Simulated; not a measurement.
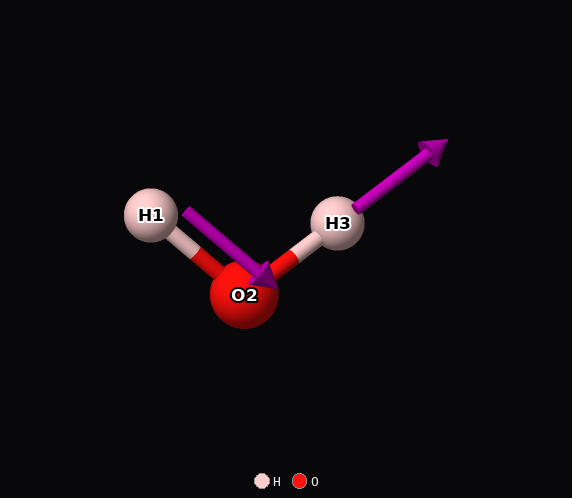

The arrows show one normal mode. Harmonic vibrations computed with RKS PBE0-D4/def2-TZVP at a stationary point of the same level.

**What kind of motion is it?**

Mostly out-of-phase stretching of 2 O–H bonds.

**At what wavenumber does it lie?**

3959 cm⁻¹; it is mode 3 of 3 counted from the lowest.

Timing: a run of the PBE0-D4/def2-TZVP vibrational analysis behind this (3 atoms in its input) took 0.9 s of wall time on 8 threads of Arm Neoverse V1. The host was shared, so the time is rough. The program was a development build.
